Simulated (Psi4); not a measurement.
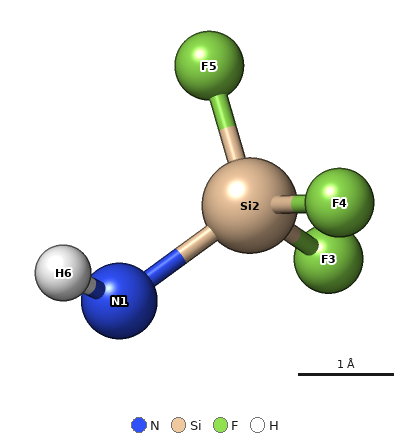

**Figure 1.** The structure (ball-and-stick view, seen at a tilt; atoms are numbered from 1 in the order of the input). Bond lengths as drawn: F–Si 1.57 Å, H–N 1.02 Å and N–Si 1.72 Å.

Single-point calculation, with input and output: SiNHF$_{3}$ (charge +1)

SiNHF$_{3}$, charge +1, computed with SVWN5/6-31G*, RKS (Psi4 1.11).

The geometry is that of the parent species in another charge or spin state. The geometry comes from this level: PBE0-D4/def2-TZVP.

The input (f3hnsi.inp)
```
memory 2200 MB

molecule mol {
  1 1
  N     -1.84153811     1.14252841     1.34907548
  Si     0.36585098    -0.16931946    -0.65403421
  F     -0.16459515     0.73245785    -3.42531757
  F      0.23262529    -3.13959098    -0.62398757
  F      3.12239448     0.67954551     0.06727425
  H     -1.63518002     0.63381414     3.19968427
  units bohr
  symmetry c1
}

set {
  basis                6-31G*
  puream               true
  e_convergence        1e-09
  d_convergence        1e-06
  scf_type             pk
  dft_radial_points    99
  dft_spherical_points 590
  level_shift          0.3
  level_shift_cutoff   1e-09
  maxiter              150
}

E, wfn = energy('scf', dft_functional={"name": "SVWN5", "x_functionals": {"LDA_X": {}}, "c_functionals": {"LDA_C_VWN": {}}}, return_wfn=True)
oeprop(wfn, 'MULLIKEN_CHARGES', 'WIBERG_LOWDIN_INDICES', 'LOWDIN_CHARGES', title='SCF')
```

Machine: 1 thread of Intel Xeon @ 2.50GHz (Skylake/Cascade Lake), 176 GiB of memory available, shared host.

Launched with:
```bash
psi4 f3hnsi.inp f3hnsi.out -n 1
```

Output
```
Psi4 1.11 release

   => Loading Basis Set <=

    Name: 6-31G*
    Role: ORBITAL
    Keyword: BASIS

         ---------------------------------------------------------
                                   SCF
                              RKS Reference
                        1 Threads,   2098 MiB Core
         ---------------------------------------------------------

  ==> Geometry <==

    Molecular point group: c1
    Full point group: C1

    Geometry (in Bohr), charge = 1, multiplicity = 1:

       Center              X                  Y                   Z               Mass
    ------------   -----------------  -----------------  -----------------  -----------------
         N           -2.275743666599     1.351771513603     2.067539063044    14.003074004430
         SI          -0.068354576599     0.039923643603     0.064429373044    27.976926534650
         F           -0.598800706599     0.941700953603    -2.706853986956    18.998403162730
         F           -0.201580266599    -2.930347876397     0.094476013044    18.998403162730
         F            2.688188923401     0.888788613603     0.785737833044    18.998403162730
         H           -2.069385576599     0.843057243603     3.918147853044     1.007825032230

  Running in c1 symmetry.

  Rotational constants: A =      0.13652  B =      0.13458  C =      0.13342 [cm^-1]
  Rotational constants: A =   4092.89483  B =   4034.59420  C =   3999.83400 [MHz]
  Nuclear repulsion =  256.064953510434805

  Charge       = 1
  Multiplicity = 1
  Electrons    = 48
  Nalpha       = 24
  Nbeta        = 24

  ==> Algorithm <==

  SCF Algorithm Type is PK.
  DIIS enabled.
  MOM disabled.
  Fractional occupation disabled.
  Guess Type is SAD.
  Energy threshold   = 1.00e-09
  Density threshold  = 1.00e-06
  Integral threshold = 1.00e-12

  ==> Primary Basis <==

  Basis Set: 6-31G*
    Blend: 6-31G*
    Number of shells: 34
    Number of basis functions: 76
    Number of Cartesian functions: 81
    Spherical Harmonics?: true
    Max angular momentum: 2

  ==> DFT Potential <==

   => LibXC <=

    Version 7.1.2

   => Composite Functional: SVWN5 <=

    Slater exchange
    Vosko, Wilk & Nusair (VWN5)

    Deriv               =              1
    GGA                 =          FALSE
    Meta                =          FALSE

    Exchange Hybrid     =          FALSE
    MP2 Hybrid          =          FALSE

   => Exchange Functionals <=

    1.0000         XC_LDA_X

   => Correlation Functionals <=

    1.0000     XC_LDA_C_VWN

   => LibXC Density Thresholds  <==

    XC_LDA_C_VWN:  1.00E-15
    XC_LDA_X:  1.00E-15

   => Molecular Quadrature <=

    Radial Scheme          =       TREUTLER
    Pruning Scheme         =           NONE
    Nuclear Scheme         =       TREUTLER

    Blocking Scheme        =         OCTREE
    BS radius alpha        =              1
    Pruning alpha          =              1
    Radial Points          =             99
    Spherical Points       =            590
    Total Points           =         336244
    Total Blocks           =           2470
    Max Points             =            256
    Max Functions          =             74
    Weights Tolerance      =       1.00E-15

  ==> Integral Setup <==

  Using in-core PK algorithm.
   Calculation information:
      Number of atoms:                   6
      Number of AO shells:              34
      Number of primitives:             91
      Number of atomic orbitals:        81
      Number of basis functions:        76

      Integral cutoff                 1.00e-12
      Number of threads:                 1

  Performing in-core PK
  Using 8564402 doubles for integral storage.
  We computed 158754 shell quartets total.
  Whereas there are 177310 unique shell quartets.

  ==> DiskJK: Disk-Based J/K Matrices <==

    J tasked:                  Yes
    K tasked:                   No
    wK tasked:                  No
    Memory [MiB]:             1424
    Schwarz Cutoff:          1E-12

  Cached 100.0% of DFT collocation blocks in 0.146 [GiB].

  Minimum eigenvalue in the overlap matrix is 2.9825819190E-02.
  Reciprocal condition number of the overlap matrix is 7.8601880121E-03.
    Using symmetric orthogonalization.

  ==> Pre-Iterations <==

  SCF Guess: Superposition of Atomic Densities via on-the-fly atomic UHF (no occupation information).

   -------------------------
    Irrep   Nso     Nmo
   -------------------------
     A         76      76
   -------------------------
    Total      76      76
   -------------------------

  ==> Iterations <==

                        Total Energy        Delta E     RMS |[F,P]|

   @RKS iter SAD:  -640.50480171959146   -6.40505e+02   0.00000e+00
   @RKS iter   1:  -640.40776941183697    9.70323e-02   6.70002e-03 DIIS/ADIIS/SHIFT
   @RKS iter   2:  -640.36817188774319    3.95975e-02   9.20516e-03 DIIS/ADIIS/SHIFT
   @RKS iter   3:  -640.49554410714052   -1.27372e-01   2.82620e-03 DIIS/ADIIS/SHIFT
   @RKS iter   4:  -640.51185098841484   -1.63069e-02   6.76117e-04 DIIS/ADIIS/SHIFT
   @RKS iter   5:  -640.51316910894263   -1.31812e-03   2.68658e-04 DIIS/ADIIS/SHIFT
   @RKS iter   6:  -640.51344728967786   -2.78181e-04   8.53795e-05 DIIS/SHIFT
   @RKS iter   7:  -640.51352362340754   -7.63337e-05   4.73849e-05 DIIS/SHIFT
   @RKS iter   8:  -640.51355824765028   -3.46242e-05   4.40236e-05 DIIS/SHIFT
   @RKS iter   9:  -640.51358450488692   -2.62572e-05   2.62521e-05 DIIS/SHIFT
[... 47 lines of further cycles ...]
   @RKS iter  57:  -640.51364867786765   -3.46176e-10   2.82327e-06 DIIS/SHIFT
   @RKS iter  58:  -640.51364869359952   -1.57319e-08   1.91092e-06 DIIS/SHIFT
   @RKS iter  59:  -640.51364869556130   -1.96178e-09   2.15142e-06 DIIS/SHIFT
   @RKS iter  60:  -640.51364869686608   -1.30478e-09   2.29394e-06 DIIS/SHIFT
   @RKS iter  61:  -640.51364869742702   -5.60931e-10   2.42635e-06 DIIS/SHIFT
   @RKS iter  62:  -640.51364870190457   -4.47756e-09   2.23578e-06 DIIS/SHIFT
   @RKS iter  63:  -640.51364871472413   -1.28196e-08   1.22565e-06 DIIS/SHIFT
   @RKS iter  64:  -640.51364871978740   -5.06327e-09   8.94895e-07 DIIS/SHIFT
   @RKS iter  65:  -640.51364872439672   -4.60932e-09   4.50417e-07 DIIS/SHIFT
   @RKS iter  66:  -640.51364872451438   -1.17666e-10   8.54410e-07 DIIS/SHIFT
  Energy and wave function converged.

  ==> Post-Iterations <==

   Electrons on quadrature grid:
      Ntotal   =   47.9999983401 ; deviation = -1.660e-06

    Orbital Energies [Eh]
    ---------------------

    Doubly Occupied:

       1A    -65.501026     2A    -24.394405     3A    -24.393845
       4A    -24.370209     5A    -14.291670     6A     -5.398968
       7A     -3.841370     8A     -3.840942     9A     -3.839978
      10A     -1.384762    11A     -1.359764    12A     -1.344165
      13A     -1.111018    14A     -0.805053    15A     -0.746051
      16A     -0.723038    17A     -0.709331    18A     -0.675647
      19A     -0.663557    20A     -0.659230    21A     -0.652439
      22A     -0.627859    23A     -0.619094    24A     -0.594062

    Virtual:

      25A     -0.304294    26A      0.045528    27A      0.107650
      28A      0.126133    29A      0.127548    30A      0.178412
      31A      0.272723    32A      0.319900    33A      0.330466
      34A      0.343910    35A      0.522207    36A      0.538377
      37A      0.619496    38A      0.687923    39A      0.834223
      40A      0.837263    41A      0.884895    42A      0.889059
      43A      0.911704    44A      1.077571    45A      1.178818
      46A      1.190629    47A      1.208629    48A      1.221779
      49A      1.227997    50A      1.263084    51A      1.354412
      52A      1.366645    53A      1.414046    54A      1.546879
      55A      1.610584    56A      1.612245    57A      1.719542
      58A      1.728862    59A      1.740344    60A      1.772309
      61A      1.773598    62A      1.776115    63A      1.780060
      64A      1.799171    65A      1.803560    66A      1.861795
      67A      1.950864    68A      1.987517    69A      2.058730
      70A      2.138085    71A      2.239155    72A      2.243986
      73A      2.307456    74A      2.804750    75A      2.987204
      76A      3.000851

    Final Occupation by Irrep:
              A
    DOCC [    24 ]
    NA   [    24 ]
    NB   [    24 ]

  @RKS Final Energy:  -640.51364872451438

   => Energetics <=

    Nuclear Repulsion Energy =            256.0649535104348047
    One-Electron Energy =               -1390.1258583849948991
    Two-Electron Energy =                 549.2842466234902759
    DFT Exchange-Correlation Energy =     -55.7369904734446351
    Empirical Dispersion Energy =           0.0000000000000000
    VV10 Nonlocal Energy =                  0.0000000000000000
    Total Energy =                       -640.5136487245143826

Computation Completed

Properties will be evaluated at   0.000000,   0.000000,   0.000000 [a0]

Properties computed using the SCF density matrix

 Multipole Moments:

 ------------------------------------------------------------------------------------
     Multipole            Electronic (a.u.)      Nuclear  (a.u.)        Total (a.u.)
 ------------------------------------------------------------------------------------

 L = 1.  Multiply by 2.5417464519 to convert [e a0] to [Debye]
 Dipole X            :          1.1714316           -1.9662838           -0.7948522
 Dipole Y            :         -0.6723763            0.9656641            0.2932877
 Dipole Z            :         -1.1668603            2.8531712            1.6863109
 Magnitude           :                                                    1.8871810

 ------------------------------------------------------------------------------------

	total time  =         33 seconds =       0.55 minutes

Properties will be evaluated at   0.000000,   0.000000,   0.000000 [a0]

Properties computed using the SCF density matrix

  Mulliken Charges: (a.u.)
   Center  Symbol    Alpha    Beta     Spin     Total
       1     N     3.57251  3.57251  0.00000 -0.14503
       2    SI     6.42742  6.42742  0.00000  1.14516
       3     F     4.58515  4.58515  0.00000 -0.17030
       4     F     4.57573  4.57573  0.00000 -0.15146
       5     F     4.57529  4.57529  0.00000 -0.15058
       6     H     0.26390  0.26390  0.00000  0.47220

   Total alpha = 24.00000, Total beta = 24.00000, Total charge =  1.00000

  Lowdin Charges: (a.u.)
   Center  Symbol    Alpha    Beta     Spin     Total
       1     N     3.47192  3.47192  0.00000  0.05616
       2    SI     6.63391  6.63391  0.00000  0.73218
       3     F     4.52831  4.52831  0.00000 -0.05663
       4     F     4.51790  4.51790  0.00000 -0.03581
       5     F     4.51735  4.51735  0.00000 -0.03470
       6     H     0.33060  0.33060  0.00000  0.33880

  Total alpha = 24.00000, Total beta = 24.00000, Total charge =  1.00000

  Wiberg Bond Indices using Orthogonal Lowdin Orbitals:

  Irrep: 1 Size: 6 x 6

                 1                   2                   3                   4                   5

    1     0.00000000000000     1.15983684363436     0.15715217538565     0.24138039319086     0.24344610150137
    2     1.15983684363436     0.00000000000000     1.34431045320089     1.31740922049653     1.31748198814405
    3     0.15715217538565     1.34431045320089     0.00000000000000     0.06788233070113     0.06734165609863
    4     0.24138039319086     1.31740922049653     0.06788233070113     0.00000000000000     0.05143250901722
    5     0.24344610150137     1.31748198814405     0.06734165609863     0.05143250901722     0.00000000000000
    6     0.86374511960901     0.03463044984551     0.00534049843704     0.00133929280606     0.00132616123317

                 6

    1     0.86374511960901
    2     0.03463044984551
    3     0.00534049843704
    4     0.00133929280606
    5     0.00132616123317
    6     0.00000000000000

  Atomic Valences:

 #  #
 Irrep: 1
      1:    2.665560633321258
      2:    5.173668955321334
      3:    1.642027113823345
      4:    1.679443746211799
      5:    1.681028415994447
      6:    0.906381521930811

    Psi4 run time: 0:00:33.05
```

Key numbers

| quantity | value |
| --- | --- |
| outcome | converged |
| total energy | −640.513649 hartree |
| basis functions | 76 |
| HOMO | −16.17 eV |
| wall time | 35 s |
| peak memory | 0.44 GiB |

Remarks

Further notes kept with the run: occupations held by overlap or a lasting level shift; may not be the lowest state.
